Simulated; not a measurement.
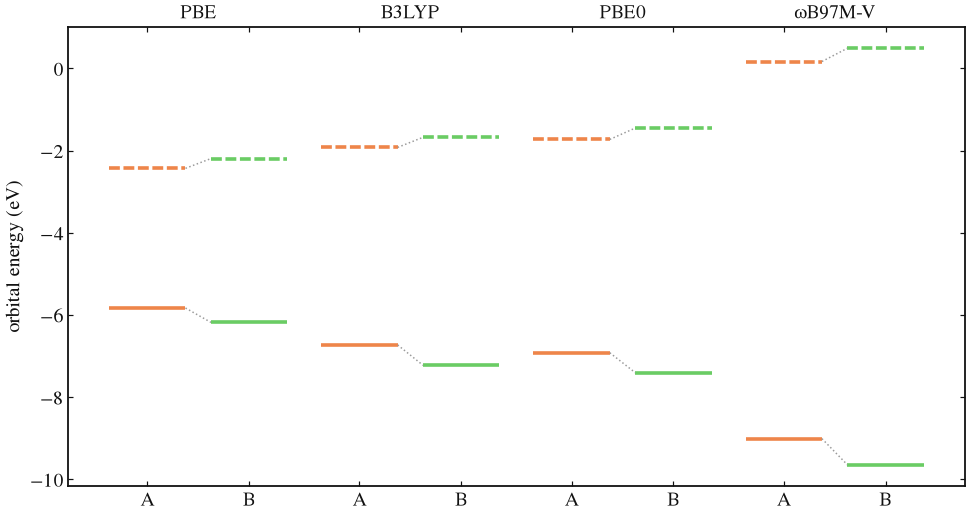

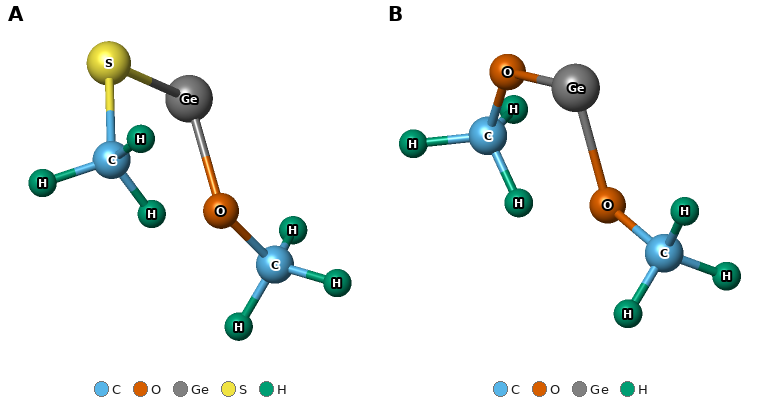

One change: A, C₂H₆GeOS (SMILES C[O][Ge][S]C), becomes B, C₂H₆GeO₂ (SMILES C[O][Ge][O]C). CH₃S (bound through S) on Ge is replaced by CH₃O (bound through O). HOMO (solid) and LUMO (dashed) computed in def2-TZVPP at PBE0-D4/def2-TZVP geometries, both minima by their frequencies, gas phase. Empty levels above zero depend strongly on the basis.

What does the change do to HOMO and LUMO?

Answer. PBE: the HOMO falls by 0.35 eV, the LUMO rises by 0.24 eV, and the separation goes from 3.40 to 3.99 eV. B3LYP: the HOMO falls by 0.50 eV, the LUMO rises by 0.25 eV, and the separation goes from 4.81 to 5.55 eV. PBE0: the HOMO falls by 0.49 eV, the LUMO rises by 0.28 eV, and the separation goes from 5.19 to 5.95 eV. ωB97M-V: the HOMO falls by 0.64 eV, the LUMO rises by 0.32 eV, and the separation goes from 9.18 to 10.14 eV.

Do the functionals agree on the effect?

Answer. They agree on the direction for both levels; the HOMO shift lies between −0.64 and −0.35 eV and the LUMO shift between 0.24 and 0.32 eV, while the separations themselves differ by up to 6.2 eV between functionals.

Caveats: one conformer of each flexible molecule.
